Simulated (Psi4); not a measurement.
# CH₆BN: energy and gradient calculation

The run: energy and gradient calculation of CH₆BN, SMILES CBN. Method and program: SVWN5/cc-pVDZ, RKS (Psi4 1.11).

The geometry comes from this level: PBE0-D4/def2-TZVP.

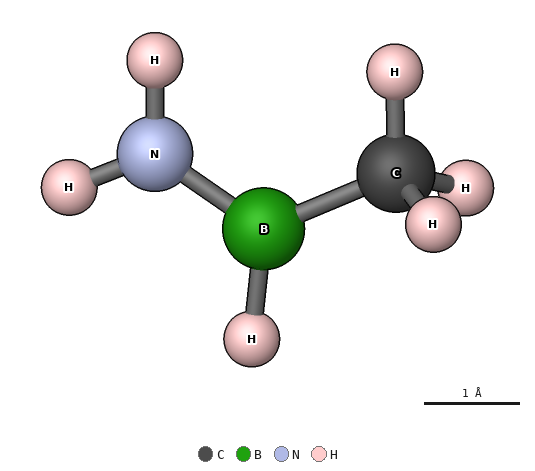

The structure as given in the input (ball-and-stick view, seen at a tilt). Bond lengths as drawn: B–C 1.57 Å, B–H 1.20 Å, B–N 1.39 Å, C–H 1.09 to 1.10 Å and H–N 1.01 Å.

**The input (input.in)**
```
memory 2200 mb

molecule {
  C     -1.25723479     1.43184548    -1.11550533
  B      0.86814018    -0.53460352    -0.48414783
  N      1.12022965    -1.59266118     1.90994619
  H     -2.44133718     0.73850497    -2.66564767
  H     -0.42443249     3.19779455    -1.80336564
  H     -2.49424951     1.88764743     0.47677790
  H      2.35988998    -1.19581869    -2.06509271
  H      2.46836026    -2.85537617     2.35252005
  H     -0.03174740    -1.16482718     3.36220072
  units au
  symmetry c1
  no_reorient
  no_com
}

set basis cc-pVDZ
set reference rks
set puream true
set e_convergence 1e-09
set d_convergence 1e-08
set scf_type pk
set dft_radial_points 99
set dft_spherical_points 590

e_tot, wfn = gradient('scf', dft_functional={"name": "SVWN5", "x_functionals": {"LDA_X": {}}, "c_functionals": {"LDA_C_VWN": {}}}, return_wfn=True)
print_variables()
```

Machine: 1 thread of Intel Xeon @ 2.50GHz (Skylake/Cascade Lake), 189 GiB of memory available, shared host.

Launched with:
```bash
psi4 input.in input.out -n 1
```

**Log**
```
Psi4 1.11 release

gradient() will perform analytic gradient computation.

   => Loading Basis Set <=

    Name: CC-PVDZ
    Role: ORBITAL
    Keyword: BASIS

         ---------------------------------------------------------
                                   SCF
                              RKS Reference
                        1 Threads,   2098 MiB Core
         ---------------------------------------------------------

  ==> Geometry <==

    Molecular point group: c1
    Full point group: C1

    Geometry (in Bohr), charge = 0, multiplicity = 1:

       Center              X                  Y                   Z               Mass
    ------------   -----------------  -----------------  -----------------  -----------------
         C           -1.257234790000     1.431845480000    -1.115505330000    12.000000000000
         B            0.868140180000    -0.534603520000    -0.484147830000    11.009305360000
         N            1.120229650000    -1.592661180000     1.909946190000    14.003074004430
         H           -2.441337180000     0.738504970000    -2.665647670000     1.007825032230
         H           -0.424432490000     3.197794550000    -1.803365640000     1.007825032230
         H           -2.494249510000     1.887647430000     0.476777900000     1.007825032230
         H            2.359889980000    -1.195818690000    -2.065092710000     1.007825032230
         H            2.468360260000    -2.855376170000     2.352520050000     1.007825032230
         H           -0.031747400000    -1.164827180000     3.362200720000     1.007825032230

  Running in c1 symmetry.

  Rotational constants: A =      1.43792  B =      0.27126  C =      0.23809 [cm^-1]
  Rotational constants: A =  43107.65090  B =   8132.08060  C =   7137.62439 [MHz]
  Nuclear repulsion =   67.986732381100936

  Charge       = 0
  Multiplicity = 1
  Electrons    = 24
  Nalpha       = 12
  Nbeta        = 12

  ==> Algorithm <==

  SCF Algorithm Type is PK.
  DIIS enabled.
  MOM disabled.
  Fractional occupation disabled.
  Guess Type is SAD.
  Energy threshold   = 1.00e-09
  Density threshold  = 1.00e-08
  Integral threshold = 1.00e-12

  ==> Primary Basis <==

  Basis Set: CC-PVDZ
    Blend: CC-PVDZ
    Number of shells: 36
    Number of basis functions: 72
    Number of Cartesian functions: 75
    Spherical Harmonics?: true
    Max angular momentum: 2

  ==> DFT Potential <==

   => LibXC <=

    Version 7.1.2

   => Composite Functional: SVWN5 <=

    Slater exchange
    Vosko, Wilk & Nusair (VWN5)

    Deriv               =              1
    GGA                 =          FALSE
    Meta                =          FALSE

    Exchange Hybrid     =          FALSE
    MP2 Hybrid          =          FALSE

   => Exchange Functionals <=

    1.0000         XC_LDA_X

   => Correlation Functionals <=

    1.0000     XC_LDA_C_VWN

   => LibXC Density Thresholds  <==

    XC_LDA_C_VWN:  1.00E-15
    XC_LDA_X:  1.00E-15

   => Molecular Quadrature <=

    Radial Scheme          =       TREUTLER
    Pruning Scheme         =           NONE
    Nuclear Scheme         =       TREUTLER

    Blocking Scheme        =         OCTREE
    BS radius alpha        =              1
    Pruning alpha          =              1
    Radial Points          =             99
    Spherical Points       =            590
    Total Points           =         498353
    Total Blocks           =           3557
    Max Points             =            256
    Max Functions          =             72
    Weights Tolerance      =       1.00E-15

  ==> Integral Setup <==

  Using in-core PK algorithm.
   Calculation information:
      Number of atoms:                   9
      Number of AO shells:              36
      Number of primitives:             96
      Number of atomic orbitals:        75
      Number of basis functions:        72

      Integral cutoff                 1.00e-12
      Number of threads:                 1

  Performing in-core PK
  Using 6909012 doubles for integral storage.
  We computed 221498 shell quartets total.
  Whereas there are 222111 unique shell quartets.

  ==> DiskJK: Disk-Based J/K Matrices <==

    J tasked:                  Yes
    K tasked:                   No
    wK tasked:                  No
    Memory [MiB]:             1333
    Schwarz Cutoff:          1E-12

  Cached 100.0% of DFT collocation blocks in 0.234 [GiB].

  Minimum eigenvalue in the overlap matrix is 7.9291409095E-03.
  Reciprocal condition number of the overlap matrix is 1.4830807830E-03.
    Using symmetric orthogonalization.

  ==> Pre-Iterations <==

  SCF Guess: Superposition of Atomic Densities via on-the-fly atomic UHF (no occupation information).

   -------------------------
    Irrep   Nso     Nmo
   -------------------------
     A         72      72
   -------------------------
    Total      72      72
   -------------------------

  ==> Iterations <==

                        Total Energy        Delta E     RMS |[F,P]|

   @RKS iter SAD:  -119.65967990552456   -1.19660e+02   0.00000e+00
   @RKS iter   1:  -119.64231106957200    1.73688e-02   1.48131e-02 DIIS/ADIIS
   @RKS iter   2:  -118.71163814277818    9.30673e-01   2.24601e-02 DIIS/ADIIS
   @RKS iter   3:  -120.19042394397995   -1.47879e+00   3.10275e-03 DIIS/ADIIS
   @RKS iter   4:  -120.20325334327158   -1.28294e-02   2.37674e-03 DIIS/ADIIS
   @RKS iter   5:  -120.21805726882114   -1.48039e-02   2.28633e-04 DIIS/ADIIS
   @RKS iter   6:  -120.21822005775738   -1.62789e-04   4.94502e-05 DIIS
   @RKS iter   7:  -120.21822668072626   -6.62297e-06   1.86142e-05 DIIS
   @RKS iter   8:  -120.21822770513609   -1.02441e-06   3.12602e-06 DIIS
   @RKS iter   9:  -120.21822773498917   -2.98531e-08   4.30626e-07 DIIS
   @RKS iter  10:  -120.21822773556029   -5.71120e-10   5.80168e-08 DIIS
   @RKS iter  11:  -120.21822773556957   -9.27969e-12   1.07592e-08 DIIS
   @RKS iter  12:  -120.21822773556993   -3.55271e-13   1.04181e-09 DIIS
  Energy and wave function converged.

  ==> Post-Iterations <==

   Electrons on quadrature grid:
      Ntotal   =   24.0000003146 ; deviation = 3.146e-07

    Orbital Energies [Eh]
    ---------------------

    Doubly Occupied:

       1A    -13.855012     2A     -9.740684     3A     -6.391753
       4A     -0.780153     5A     -0.608751     6A     -0.458639
       7A     -0.449710     8A     -0.353414     9A     -0.338980
      10A     -0.303932    11A     -0.258524    12A     -0.251065

    Virtual:

      13A     -0.002190    14A      0.037420    15A      0.072534
      16A      0.083755    17A      0.119674    18A      0.127024
      19A      0.163541    20A      0.191471    21A      0.238559
      22A      0.306230    23A      0.316469    24A      0.355635
      25A      0.441333    26A      0.448625    27A      0.506265
      28A      0.519021    29A      0.557340    30A      0.591221
      31A      0.594064    32A      0.611066    33A      0.661169
      34A      0.685828    35A      0.695228    36A      0.741004
      37A      0.748077    38A      0.749989    39A      0.946203
      40A      1.013003    41A      1.053805    42A      1.070002
      43A      1.105558    44A      1.171522    45A      1.203304
      46A      1.258209    47A      1.377750    48A      1.514655
      49A      1.534823    50A      1.549997    51A      1.582938
      52A      1.614249    53A      1.622177    54A      1.654880
      55A      1.734149    56A      1.757140    57A      1.779790
      58A      1.949102    59A      1.957606    60A      2.028629
      61A      2.075030    62A      2.105460    63A      2.175884
      64A      2.183411    65A      2.238025    66A      2.346379
      67A      2.367693    68A      2.426721    69A      2.501787
      70A      2.552843    71A      2.786873    72A      2.997624

    Final Occupation by Irrep:
              A
    DOCC [    12 ]
    NA   [    12 ]
    NB   [    12 ]

  @RKS Final Energy:  -120.21822773556993

   => Energetics <=

    Nuclear Repulsion Energy =             67.9867323811009356
    One-Electron Energy =                -296.8580981074204033
    Two-Electron Energy =                 126.1421553764402290
    DFT Exchange-Correlation Energy =     -17.4890173856906692
    Empirical Dispersion Energy =           0.0000000000000000
    VV10 Nonlocal Energy =                  0.0000000000000000
    Total Energy =                       -120.2182277355699256

Computation Completed

Properties will be evaluated at   0.000000,   0.000000,   0.000000 [a0]

Properties computed using the SCF density matrix

 Multipole Moments:

 ------------------------------------------------------------------------------------
     Multipole            Electronic (a.u.)      Nuclear  (a.u.)        Total (a.u.)
 ------------------------------------------------------------------------------------

 L = 1.  Multiply by 2.5417464519 to convert [e a0] to [Debye]
 Dipole X            :         -4.1148603            4.0753834           -0.0394769
 Dipole Y            :          4.4107216           -4.6226481           -0.2119265
 Dipole Z            :         -3.2278824            3.9132449            0.6853624
 Magnitude           :                                                    0.7184657

 ------------------------------------------------------------------------------------

	total time  =         23 seconds =       0.38 minutes

         ------------------------------------------------------------
                                   SCF GRAD
         ------------------------------------------------------------

  ==> Geometry <==

    Molecular point group: c1
    Full point group: C1

    Geometry (in Bohr), charge = 0, multiplicity = 1:

       Center              X                  Y                   Z               Mass
    ------------   -----------------  -----------------  -----------------  -----------------
         C           -1.257234790000     1.431845480000    -1.115505330000    12.000000000000
         B            0.868140180000    -0.534603520000    -0.484147830000    11.009305360000
         N            1.120229650000    -1.592661180000     1.909946190000    14.003074004430
         H           -2.441337180000     0.738504970000    -2.665647670000     1.007825032230
         H           -0.424432490000     3.197794550000    -1.803365640000     1.007825032230
         H           -2.494249510000     1.887647430000     0.476777900000     1.007825032230
         H            2.359889980000    -1.195818690000    -2.065092710000     1.007825032230
         H            2.468360260000    -2.855376170000     2.352520050000     1.007825032230
         H           -0.031747400000    -1.164827180000     3.362200720000     1.007825032230

  Nuclear repulsion =   67.986732381100936

  ==> Basis Set <==

  Basis Set: CC-PVDZ
    Blend: CC-PVDZ
    Number of shells: 36
    Number of basis functions: 72
    Number of Cartesian functions: 75
    Spherical Harmonics?: true
    Max angular momentum: 2

  ==> DirectJKGrad: Integral-Direct SCF Gradients <==

    Gradient:                    1
    J tasked:                  Yes
    K tasked:                   No
    wK tasked:                  No
    Integrals threads:           1
    Schwarz Cutoff:          1E-12

  ==> DFT Potential <==

   => LibXC <=

    Version 7.1.2

   => Composite Functional: SVWN5 <=

    Slater exchange
    Vosko, Wilk & Nusair (VWN5)

    Deriv               =              1
    GGA                 =          FALSE
    Meta                =          FALSE

    Exchange Hybrid     =          FALSE
    MP2 Hybrid          =          FALSE

   => Exchange Functionals <=

    1.0000         XC_LDA_X

   => Correlation Functionals <=

    1.0000     XC_LDA_C_VWN

   => LibXC Density Thresholds  <==

    XC_LDA_C_VWN:  1.00E-15
    XC_LDA_X:  1.00E-15

   => Molecular Quadrature <=

    Radial Scheme          =       TREUTLER
    Pruning Scheme         =           NONE
    Nuclear Scheme         =       TREUTLER

    Blocking Scheme        =         OCTREE
    BS radius alpha        =              1
    Pruning alpha          =              1
    Radial Points          =             99
    Spherical Points       =            590
    Total Points           =         498353
    Total Blocks           =           3557
    Max Points             =            256
    Max Functions          =             72
    Weights Tolerance      =       1.00E-15

  -Total Gradient:
     Atom            X                  Y                   Z
    ------   -----------------  -----------------  -----------------
       1       -0.010262246393     0.010290765554    -0.005274361724
       2        0.007850117454    -0.004278474945    -0.006091477705
       3        0.001274399467    -0.006615375546     0.015651247964
       4        0.006373899139     0.003874077429     0.009065520446
       5       -0.004856568891    -0.009807865218     0.004262386212
       6        0.007181980561    -0.002580671526    -0.009409799803
       7       -0.006482424384     0.003047586126     0.006382969037
       8       -0.011083718848     0.010194055480    -0.003088241355
       9        0.010004088720    -0.004122084508    -0.011502735203

	total time  =         10 seconds =       0.17 minutes

  Variable Map:
  ----------------------------------------------------------------------------
  "CURRENT ENERGY"              =>    -120.218227735570
  "CURRENT REFERENCE ENERGY"    =>    -120.218227735570
  "DD SOLVATION ENERGY"         =>       0.000000000000
  "DFT FUNCTIONAL TOTAL ENERGY" =>    -120.218227735570
  "DFT TOTAL ENERGY"            =>    -120.218227735570
  "DFT VV10 ENERGY"             =>       0.000000000000
  "DFT XC ENERGY"               =>     -17.489017385691
  "GRID ELECTRONS ALPHA"        =>      12.000000157287
  "GRID ELECTRONS BETA"         =>      12.000000157287
  "GRID ELECTRONS TOTAL"        =>      24.000000314574
  "NUCLEAR REPULSION ENERGY"    =>      67.986732381101
  "ONE-ELECTRON ENERGY"         =>    -296.858098107420
  "PCM POLARIZATION ENERGY"     =>       0.000000000000
  "PE ENERGY"                   =>       0.000000000000
  "SCF ITERATION ENERGY"        =>    -120.218227735570
  "SCF ITERATIONS"              =>      12.000000000000
  "SCF TOTAL ENERGY"            =>    -120.218227735570
  "TWO-ELECTRON ENERGY"         =>     126.142155376440
  "XC GRID RADIAL POINTS"       =>      99.000000000000
  "XC GRID SPHERICAL POINTS"    =>     590.000000000000
  "XC GRID TOTAL POINTS"        =>  498353.000000000000

  Array Variable Map:
  ----------------------------------------------------------------------------
  "CURRENT DIPOLE"              =>      -0.039476888793 ... 0.685362429611 1 by 3
  "CURRENT GRADIENT"            =>      -0.010262246393 ... -0.011502735203 9 by 3
  "DFT TOTAL GRADIENT"          =>      -0.010262246393 ... -0.011502735203 9 by 3
  "SCF DIPOLE"                  =>      -0.039476888793 ... 0.685362429611 1 by 3
  "SCF TOTAL ENERGIES"          =>    -119.659679905525 ... -120.218227735570 1 by 13
  "SCF TOTAL GRADIENT"          =>      -0.010262246393 ... -0.011502735203 9 by 3

    Psi4 run time: 0:00:32.53
```

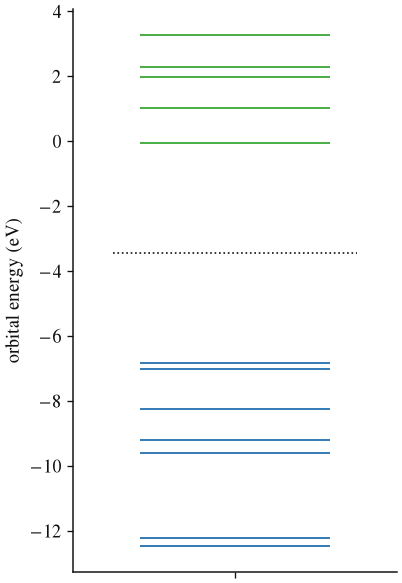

Orbital energies near the frontier; the dotted line parts filled from empty levels, and levels within 0.02 eV of each other stand side by side. Highest filled −6.83 eV, lowest empty −0.06 eV, 6.77 eV apart.

**Key numbers**

| quantity | value |
| --- | --- |
| outcome | converged |
| total energy | −120.218228 hartree |
| basis functions | 72 |
| largest force | 0.876 eV/Å |
| HOMO | −6.83 eV |
| LUMO | −0.06 eV |
| dipole moment | 1.83 D |
| wall time | 36 s |
| peak memory | 0.55 GiB |
